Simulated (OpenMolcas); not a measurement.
**A workflow on SiH (SMILES [SiH])**

Aim: a single-point energy (UHF/cc-pVDZ), then a single-point energy (CASSCF(3,3)/cc-pVDZ), then the energy (CASPT2(3,3)/cc-pVDZ), then the energy (SC-NEVPT2(3,3)/cc-pVDZ), then the energy (MRCI(3,3)/cc-pVDZ) of SiH. 

The results are computed with OpenMolcas 26.06.

3 further runs of the same task are left out: 1 that didn't finish, 2 set aside as unsound or not needed.

## (1) The system as given

SiH has 2 atoms, charge 0, and is taken as a doublet. SMILES: `[SiH]`. The Si1–H2 distance was set to 2.298 Å, away from the relaxed value.

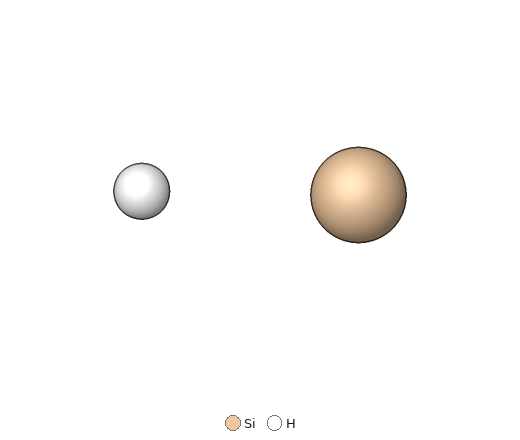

Viewed from a chosen angle; silicon light orange, hydrogen white.

## (2) A single-point energy at UHF/cc-pVDZ (run 1)

step1.inp reads:

```
&GATEWAY
 BasLib
 $CurrDir
 Coord
 2
 bohr
 Si     0.00000000     0.00000000    -1.46162757
 H      0.00000000     0.00000000     2.88020718
 Basis
 cc-pVDZ
 Group
 NoSym

&SEWARD

&SCF
 UHF
 Spin
 2
 Scramble
 0.25
 PrOrbitals
 1 1
```

The basis set cc-pVDZ is read from a file made from the Basis Set Exchange's data (not shown).

On the command line:

```sh
$ export MOLCAS_MEM=1860
$ pymolcas step1.inp > step1.log
```

Output:

```text
--- Start Module: gateway ---
[...]
--- Stop Module: gateway /rc=_RC_ALL_IS_WELL_ ---
--- Start Module: seward ---
[...]
      Basis functions           23
--- Stop Module: seward /rc=_RC_ALL_IS_WELL_ ---
--- Start Module: scf ---
[...]
       Convergence after  28 Iterations
[...]
::    Total SCF energy                               -289.3685140669
[...]
      Total spin, S                                     0.7141460707
[...]
      Total electronic charge=   15.000000
      Total            charge=   -0.000000
[...]
      Dipole Moment (debye):
      Origin of the operator (angstrom)=    0.0000    0.0000   -0.6936
                   X=  2.1925E-07               Y=  3.1582E-07               Z= -1.0755E+00           Total=  1.0755E+00
      Quadrupole Moment (debye*angstrom):
[...]
--- Stop Module: scf /rc=_RC_ALL_IS_WELL_ ---
[...]
```

Run time: 1.7 s. Hardware: 1 thread of Arm Neoverse V2, shared host; peak memory 0.37 GiB.

## (3) A single-point energy at CASSCF(3,3)/cc-pVDZ (run 2)

step2.input reads:

```
>>> EXPORT MOLCAS_PRINT=2
&GATEWAY
BasLib=$CurrDir
Coord
2
bohr
Si     0.00000000     0.00000000    -1.46162757
H      0.00000000     0.00000000     2.88020718
Basis=cc-pVDZ
Group=NoSym
&SEWARD
&RASSCF
FileOrb=$CurrDir/step1.UnaOrb
Spin=2
Nactel=3 0 0
Inactive=6
Ras2=3
OrbListing=Nothing
```

The basis set cc-pVDZ is read from a file made from the Basis Set Exchange's data (not shown).

On the command line:

```sh
$ export MOLCAS_MEM=1860
$ pymolcas step2.input > step2.log
```

Output:

```text
--- Start Module: gateway ---
[...]
--- Stop Module: gateway /rc=_RC_ALL_IS_WELL_ ---
--- Start Module: seward ---
[...]
      Basis functions           23
--- Stop Module: seward /rc=_RC_ALL_IS_WELL_ ---
--- Start Module: rasscf ---
[...]
      Number of active orbitals                  3
[...]
      Spin quantum number                      0.5
[...]
      Active orbitals                            3
[...]
      Number of CSFs                             8
[...]
      Number of root(s) required                 1
[...]
      Convergence after 13 iterations
[...]
      printout of CI-coefficients larger than  0.05 for root  1
      energy=    -289.390971
      conf/sym  111     Coeff  Weight
             1  2u0  -0.95931 0.92027
             4  udu  -0.08620 0.00743
             8  0u2  -0.26423 0.06982
      Natural orbitals and occupation numbers for root  1
      sym 1:   1.850455   1.000000   0.149545
      ************************************************************************************************************************
      *                                                    Final results                                                     *
[...]
::    RASSCF root number  1 Total energy:   -289.39097102
[...]
      Total electronic charge=   15.000000
      Total            charge=   -0.000000
[...]
      Dipole Moment (debye):
      Origin of the operator (angstrom)=    0.0000    0.0000   -0.6936
                   X= -1.3049E-06               Y=  1.7723E-07               Z= -1.2104E+00           Total=  1.2104E+00
      Quadrupole Moment (debye*angstrom):
[...]
--- Stop Module: rasscf /rc=_RC_ALL_IS_WELL_ ---
[...]
```

Run time: 1.6 s. Hardware: 1 thread of Arm Neoverse V2, shared host; peak memory 0.37 GiB.

## (4) The energy at CASPT2(3,3)/cc-pVDZ (run 3)

step3.inp reads:

```
>>> EXPORT MOLCAS_PRINT=2

&GATEWAY
  BasLib=$CurrDir
  Coord
  2
  bohr
  Si     0.00000000     0.00000000    -1.46162757
  H      0.00000000     0.00000000     2.88020718
  Basis=cc-pVDZ
  Group=NoSym

&SEWARD

&RASSCF
  FileOrb=$CurrDir/step2.RasOrb
  Spin=2
  Nactel=3 0 0
  Inactive=6
  Ras2=3
  OrbListing=Nothing

&CASPT2
  Imaginary=0.1
  Frozen=5
```

The basis set cc-pVDZ is read from a file made from the Basis Set Exchange's data (not shown).

On the command line:

```sh
$ export MOLCAS_MEM=1860
$ pymolcas step3.inp > step3.log
```

Output:

```text
--- Start Module: gateway ---
[...]
--- Stop Module: gateway /rc=_RC_ALL_IS_WELL_ ---
[...]
      Basis functions           23
[...]
--- Start Module: rasscf ---
[...]
      Number of active orbitals                  3
[...]
      Spin quantum number                      0.5
[...]
      Active orbitals                            3
[...]
      Number of CSFs                             8
[...]
      Number of root(s) required                 1
[...]
      Convergence after  4 iterations
[...]
      printout of CI-coefficients larger than  0.05 for root  1
      energy=    -289.390971
      conf/sym  111     Coeff  Weight
             1  2u0  -0.95931 0.92027
             4  udu  -0.08620 0.00743
             8  0u2  -0.26423 0.06982
      Natural orbitals and occupation numbers for root  1
      sym 1:   1.850454   1.000000   0.149546
      ************************************************************************************************************************
      *                                                    Final results                                                     *
[...]
::    RASSCF root number  1 Total energy:   -289.39097102
[...]
      Total electronic charge=   15.000000
      Total            charge=   -0.000000
[...]
      Dipole Moment (debye):
      Origin of the operator (angstrom)=    0.0000    0.0000   -0.6936
                   X= -8.6808E-07               Y=  2.4453E-07               Z= -1.2104E+00           Total=  1.2104E+00
      Quadrupole Moment (debye*angstrom):
[...]
--- Stop Module: rasscf /rc=_RC_ALL_IS_WELL_ ---
--- Start Module: caspt2 ---
[...]
 ###    WARNING: User changed nr of frozen orbitals.                         ###
 ###############################################################################
[...]
      E2 (Variational):          -0.0520126148
      Total energy:            -289.4429836362
[...]
      Reference weight:           0.96784
[...]
::    CASPT2 Root  1     Total energy:   -289.44298364
[...]
--- Stop Module: caspt2 /rc=_RC_ALL_IS_WELL_ ---
[...]
```

It took 1.5 s on 1 thread of Arm Neoverse V2, shared host; peak memory 0.37 GiB.

## (5) The energy at SC-NEVPT2(3,3)/cc-pVDZ (run 4)

step4.input reads:

```
* HSi NEVPT2
>>> EXPORT MOLCAS_PRINT=2
&GATEWAY
BasLib=$CurrDir
Coord
2
bohr
Si     0.00000000     0.00000000    -1.46162757
H      0.00000000     0.00000000     2.88020718
Basis=cc-pVDZ
Group=NoSym
&SEWARD
&RASSCF
FileOrb=$CurrDir/step2.RasOrb
Spin=2
Nactel=3 0 0
Inactive=6
Ras2=3
OrbListing=Nothing
&CASPT2
SC-NEVPT2
Frozen=5
```

The basis set cc-pVDZ is read from a file made from the Basis Set Exchange's data (not shown).

On the command line:

```sh
$ export MOLCAS_MEM=1860
$ pymolcas step4.input > step4.log
```

Output:

```text
--- Start Module: gateway ---
[...]
--- Stop Module: gateway /rc=_RC_ALL_IS_WELL_ ---
[...]
      Basis functions           23
[...]
--- Start Module: rasscf ---
[...]
      Number of active orbitals                  3
[...]
      Spin quantum number                      0.5
[...]
      Active orbitals                            3
[...]
      Number of CSFs                             8
[...]
      Number of root(s) required                 1
[...]
      Convergence after  4 iterations
[...]
      printout of CI-coefficients larger than  0.05 for root  1
      energy=    -289.390971
      conf/sym  111     Coeff  Weight
             1  2u0  -0.95931 0.92027
             4  udu  -0.08620 0.00743
             8  0u2  -0.26423 0.06982
      Natural orbitals and occupation numbers for root  1
      sym 1:   1.850454   1.000000   0.149546
      ************************************************************************************************************************
      *                                                    Final results                                                     *
[...]
::    RASSCF root number  1 Total energy:   -289.39097102
[...]
      Total electronic charge=   15.000000
      Total            charge=   -0.000000
[...]
      Dipole Moment (debye):
      Origin of the operator (angstrom)=    0.0000    0.0000   -0.6936
                   X= -8.6808E-07               Y=  2.4453E-07               Z= -1.2104E+00           Total=  1.2104E+00
      Quadrupole Moment (debye*angstrom):
[...]
--- Stop Module: rasscf /rc=_RC_ALL_IS_WELL_ ---
--- Start Module: caspt2 ---
[...]
 ###    WARNING: User changed nr of frozen orbitals.                         ###
 ###############################################################################
[...]
      E2 (Variational):          -0.0524400646
[...]
      E2 (Variational):          -0.0523877924
      Total energy:            -289.4433588139
[...]
      Reference weight:           0.96642
[...]
::    SC-NEVPT2 Root  1     Total energy:   -289.44335881
[...]
--- Stop Module: caspt2 /rc=_RC_ALL_IS_WELL_ ---
[...]
```

Wall time 1.5 s (1 thread of Arm Neoverse V2, shared host); peak memory 0.37 GiB.

## (6) A single-point energy at MRCI(3,3)/cc-pVDZ (run 5)

step5.inp reads:

```
* HSi MRCI
&GATEWAY
BasLib=$CurrDir
Coord
2
bohr
Si     0.00000000     0.00000000    -1.46162757
H      0.00000000     0.00000000     2.88020718
Basis=cc-pVDZ
Group=NoSym
&SEWARD
&RASSCF
FileOrb=$CurrDir/step2.RasOrb
Spin=2
Nactel=3 0 0
Inactive=6
Ras2=3
OrbListing=Nothing
&MOTRA
LumOrb
Frozen=5
&GUGA
Electrons=5
Spin=2
Inactive=1
Active=3
CIAll=1
&MRCI
SDCI
```

The basis set cc-pVDZ is read from a file made from the Basis Set Exchange's data (not shown).

On the command line:

```sh
$ export MOLCAS_MEM=1860
$ pymolcas step5.inp > step5.log
```

Output:

```text
--- Start Module: gateway ---
[...]
--- Stop Module: gateway /rc=_RC_ALL_IS_WELL_ ---
[...]
      Basis functions           23
[...]
      Number of active orbitals                  3
[...]
      Spin quantum number                      0.5
[...]
      Active orbitals                            3
[...]
      Number of CSFs                             8
[...]
      Number of root(s) required                 1
[...]
      Convergence after  4 iterations
[...]
      printout of CI-coefficients larger than  0.05 for root  1
      energy=    -289.390971
      conf/sym  111     Coeff  Weight
             1  2u0  -0.95931 0.92027
             4  udu  -0.08620 0.00743
             8  0u2  -0.26423 0.06982
      Natural orbitals and occupation numbers for root  1
      sym 1:   1.850454   1.000000   0.149546
      ************************************************************************************************************************
      *                                                    Final results                                                     *
[...]
::    RASSCF root number  1 Total energy:   -289.39097102
[...]
      Dipole Moment (debye):
      Origin of the operator (angstrom)=    0.0000    0.0000   -0.6936
                   X= -8.6808E-07               Y=  2.4453E-07               Z= -1.2104E+00           Total=  1.2104E+00
      Quadrupole Moment (debye*angstrom):
[...]
      *** WARNING: Default frozen orbitals is overwritten by user input.
      *** Default values:   2
[...]
--- Start Module: guga ---
[...]
--- Stop Module: guga /rc=_RC_ALL_IS_WELL_ ---
--- Start Module: mrci ---
[...]
       (But an ACPF correction will be computed)
       USE THE DEFAULT ACPF G-VALUE GFAC=  0.40000000000000002
[...]
                      CI ENERGY:  -289.46213943
[...]
                ACPF CORRECTION:    -0.00285385
[...]
      Total electronic charge=   15.000000
      Total            charge=   -0.000000
[...]
     ACPF CORRECTION:     -0.00285385
[...]
  CI State   1     Total energy:   -289.46213943     QDav:     -0.00488706     QACPF:     -0.00285385
[...]
--- Stop Module: mrci /rc=_RC_ALL_IS_WELL_ ---
[...]
```

Run time: 1.6 s. Hardware: 1 thread of Arm Neoverse V2, shared host; peak memory 0.37 GiB.

## (7) Results

| quantity | value |
| --- | --- |
| run 1, UHF/cc-pVDZ: total energy | -289.36851 Eh |
| run 1, UHF/cc-pVDZ: dipole moment | 1.08 D |
| run 1, UHF/cc-pVDZ: HOMO energy (highest over α and β) | -8.41 eV |
| run 1, UHF/cc-pVDZ: LUMO energy (lowest over α and β) | -0.18 eV |
| run 1, UHF/cc-pVDZ: ⟨S²⟩ | 1.224 |
| run 2, CASSCF(3,3)/cc-pVDZ: total energy | -289.39097 Eh |
| run 2, CASSCF(3,3)/cc-pVDZ: dipole moment (CASSCF density) | 1.21 D |
| run 3, CASPT2(3,3)/cc-pVDZ: total energy | -289.44298 Eh |
| run 3, CASPT2(3,3)/cc-pVDZ: dipole moment (CASSCF density) | 1.21 D |
| run 4, SC-NEVPT2(3,3)/cc-pVDZ: total energy | -289.44336 Eh |
| run 4, SC-NEVPT2(3,3)/cc-pVDZ: dipole moment (CASSCF density) | 1.21 D |
| run 5, MRCI(3,3)/cc-pVDZ: total energy | -289.46214 Eh |
| run 5, MRCI(3,3)/cc-pVDZ: dipole moment (CASSCF density) | 1.21 D |

What this shows: ⟨S²⟩ (run 1, UHF/cc-pVDZ) is 1.22 where a pure doublet has 0.75: the reference is spin-contaminated.
